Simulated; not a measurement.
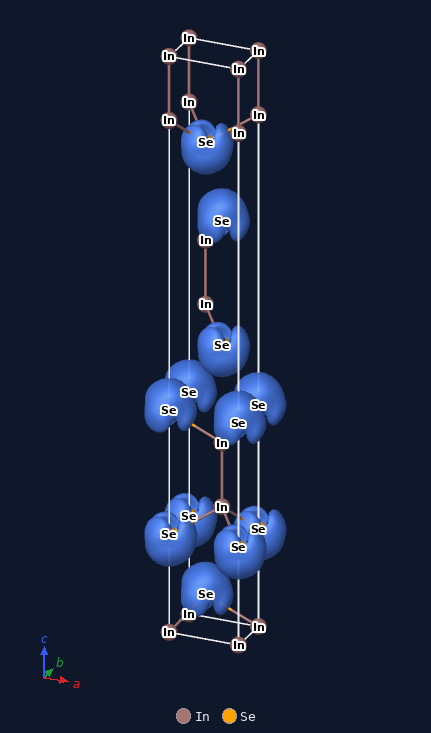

Figure. InSe. Isosurface of the electron localisation function at 0.75 (blue), seen slightly off an axis. Core shells and regions of very low density are left out. Sticks mark near contacts.

Space group R3m; a generated structure, not necessarily the stable one.

Theory: DFT HSE06, scalar-relativistic, plane waves, PAW.

In a PAW calculation such maps are meaningful between the atoms, not at the nuclei.

**Where are the electrons localised?**

The ELF exceeds this value in six regions wrapped around Se (the valence shell of each), counted in one cell of 12 atoms. Any copies at cell faces, edges or corners count once.

Values along the shortest contacts:
In–Se (2.65 Å): the ELF is about 0.55 at the midpoint. In–In (2.79 Å): the ELF reaches about 0.60 near the midpoint.

Time and hardware: the HSE06 single point behind this (12 atoms in its input) took 1.8 min (wall time) on 8 threads of Intel Xeon 6975P-C (Granite Rapids), with a peak memory of 11 GiB. The host was shared, so the time is rough. The program was a development build.
